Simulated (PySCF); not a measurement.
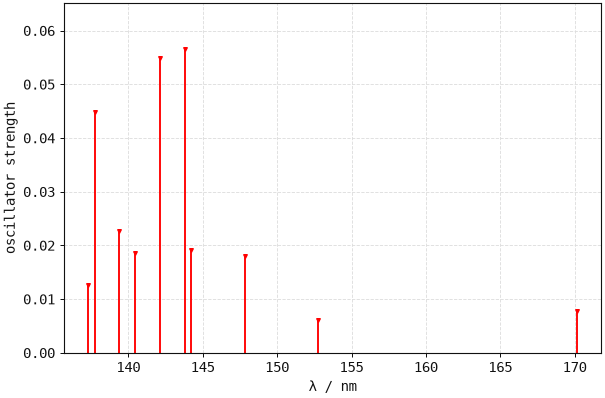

Vertical TDDFT excitations, ωB97X-D/def2-SVPD, PySCF, at a PBE0-D3(BJ)/def2-SVP geometry (no frequency check), gas phase. The lowest 10 singlet states are shown.

**Whose absorption spectrum is this?**
A. C₄H₄BClO, SMILES Bc1occc1Cl
B. C₃H₁₀OSi, SMILES C[SiH2]CCO
C. C₄H₅B, SMILES BC(=C)C#C

Option B. Its lowest singlet lies at 7.29 eV (f = 0.008) and the brightest of those computed is S5 at 8.62 eV (144 nm), f = 0.057, mixed, the largest part being HOMO−2 → LUMO (42 %) (S4 lies within 0.06 eV, too close to order).

Caveats: one conformer of a flexible molecule; core orbitals are frozen in the response.

Time and hardware: 3 timed runs behind this (TDDFT wB97X-D/def2-SVPD; inputs of 10 to 15 atoms) took 47 s to 2.6 min of wall time each, on one thread of Arm Neoverse V1. The hosts were shared with other jobs.
